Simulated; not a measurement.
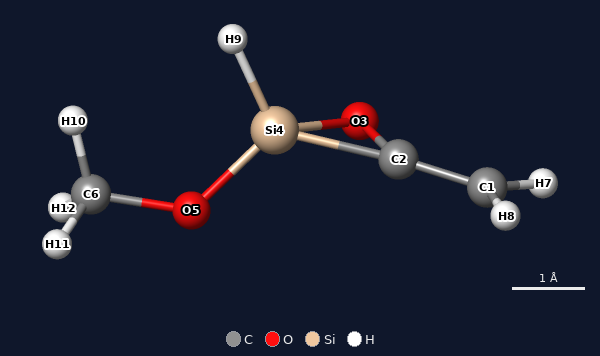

Fig. 1: The structure as given in the input (ball-and-stick view, seen at a tilt; atoms are numbered from 1 in the order of the input).

**Run report: C3H6O2Si, single-point calculation**

System: C3H6O2Si, multiplicity 3.
Method: UKS B3LYP-d3bj/cc-pVTZ-DK.

The geometry comes from this level: PBE0-D4/def2-TZVP.

### Input
```yaml
crystal:
  periodic: [false, false, false]
  atoms:
    - {symbol: C, position_ang: [-0.906927, -2.389345, 1.587006]}
    - {symbol: C, position_ang: [-0.318900, -1.304932, 1.124695]}
    - {symbol: O, position_ang: [1.073201, -1.034587, 0.989567]}
    - {symbol: Si, position_ang: [0.160867, 0.248259, 0.434040]}
    - {symbol: O, position_ang: [0.098955, 0.557270, -1.148607]}
    - {symbol: C, position_ang: [0.435446, 1.770873, -1.788605]}
    - {symbol: H, position_ang: [-0.328191, -3.239102, 1.932583]}
    - {symbol: H, position_ang: [-1.986438, -2.443065, 1.620835]}
    - {symbol: H, position_ang: [0.284100, 1.513473, 1.185598]}
    - {symbol: H, position_ang: [0.580587, 2.585599, -1.070968]}
    - {symbol: H, position_ang: [-0.371098, 2.043648, -2.470957]}
    - {symbol: H, position_ang: [1.355499, 1.636710, -2.361386]}
basis:
  gaussian: {orbitals: cc-pVTZ-DK, fitting: {mean_field: def2-universal-jkfit}, nuclear_model: gaussian}
magnetization: {spin_polarized: true, initial_magnetization: 2}
hamiltonian: {xc: {name: B3LYP}, dispersion: d3bj}
multiplicity: 3
output: {forces: true}
```

Launched with:
```bash
dft run in.yaml --threads 4 --pin off --events-out ev --progress --plain --max-ram 10444MiB
```

### Output
```
Error: YAML parse error: error: line 20 column 1: unknown field `multiplicity`, expected one of crystal, accuracy, basis, kpoints, hamiltonian, magnetization, projection, total_charge, correlation, batch, efield, external_charges, scf, relax, neb, saddle, md, ramp, phonons, dielectric, real_time, elastic, magnetic_configurations, gw, evaluate, workflow, output, checkpoint, execution
  --> <input>:20:1
   |
18 | magnetization: {spin_polarized: true, initial_magnetization: 2}
19 | hamiltonian: {xc: {name: B3LYP}, dispersion: d3bj}
20 | multiplicity: 3
   | ^ unknown field `multiplicity`, expected one of crystal, accuracy, basis, kpoints, hamiltonian, magnetization, projection, total_charge, correlation, batch, efield, external_charges, scf, relax, neb, saddle, md, ramp, phonons, dielectric, real_time, elastic, magnetic_configurations, gw, evaluate, workflow, output, checkpoint, execution
21 | output: {forces: true}
   |
```

### What the run reported

- outcome: refused by the program
- hardware: 4 threads of Intel Xeon, 15 GiB of memory available, shared host

A setting was made wrong on purpose: key. The program refused the input: “YAML parse error: error: line 20 column 1: unknown field `multiplicity`, expected one of crystal, accuracy, basis, kpoints, hamiltonian, magnetization, projection, total_charge, correlation, batch, efield, external_charges, scf, relax, neb, saddle, md, ramp, phonons, dielectric, real_time, elastic, …”

Time and hardware: the run behind this (12 atoms in its input) lasted 0.05 s of wall time on 4 threads of Intel Xeon 6975P-C. The machine was shared, so the time is rough. The program was a development build.
